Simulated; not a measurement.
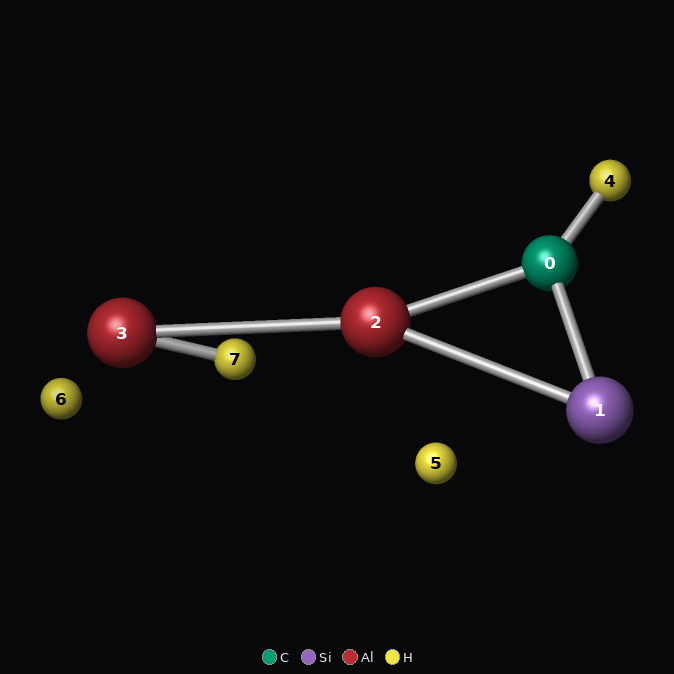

The picture shows the input geometry. Atoms are numbered from 0, in the order of the input.

Input:

```yaml
crystal:
  periodic: [false, false, false]
  atoms:
    - {symbol: C, position_ang: [-0.218528, 2.112523, -0.224910]}
    - {symbol: Si, position_ang: [1.099090, 2.363384, 0.927409]}
    - {symbol: Al, position_ang: [-0.024503, 0.291300, -0.025570]}
    - {symbol: Al, position_ang: [-0.366952, -2.230201, -0.287138]}
    - {symbol: H, position_ang: [-0.808444, 2.847373, -0.754278]}
    - {symbol: H, position_ang: [1.264352, 0.654967, 1.099653]}
    - {symbol: H, position_ang: [0.427816, -3.034740, -1.401552]}
    - {symbol: H, position_ang: [0.139911, -1.185236, -0.346832]}
basis:
  gaussian: {orbitals: def2-SVP}
hamiltonian: {xc: pbe, dispersion: d4}
relax: {f_tol: 0.03, max_steps: 250}
```

Command:

```sh
dft run in.yaml --threads 2 --pin off --events-out ev --progress --plain --max-ram 4352MiB
```

Result (its end):

```
mean field -22150.03819878 eV, -813.9988899701 hartree, gradient 1.3e-5 eV, S^2 0.000000; 1 other end points of the search recorded, 0 dependent functions left out
the calculation of the forces begins
reference -22150.03824045 eV, -813.9988915014 hartree; 25, 25 occupied and 63, 63 virtual orbitals, 972 factors
Total energy: -22150.25112891 eV, -814.0067150081 hartree
Atom 0 at    -0.266083     2.141097    -0.160706 Å, force     0.007986    -0.009473    -0.002173 eV/Å
Atom 1 at     0.972741     2.312841     1.111010 Å, force     0.000092    -0.003402     0.000127 eV/Å
Atom 2 at     0.022781     0.292823    -0.145468 Å, force    -0.001944     0.010212    -0.002100 eV/Å
Atom 3 at    -0.441325    -2.122660    -0.122752 Å, force    -0.002370     0.006379     0.005220 eV/Å
Atom 4 at    -0.879407     2.895614    -0.672227 Å, force    -0.005858     0.000514     0.001537 eV/Å
Atom 5 at     1.211123     0.554919     1.115504 Å, force    -0.001295     0.001648     0.002203 eV/Å
Atom 6 at     0.134229    -3.370203    -0.970889 Å, force     0.001517    -0.005786    -0.003546 eV/Å
Atom 7 at     0.758683    -0.885061    -1.167690 Å, force     0.001871    -0.000092    -0.001269 eV/Å
Dipole moment:    -0.197519    -0.502465    -0.083108 e Å
```

The run behind this (8 atoms in its input) took 19 s of wall time on 2 threads of AMD EPYC 7R13. The host was shared, and the program was a development build.
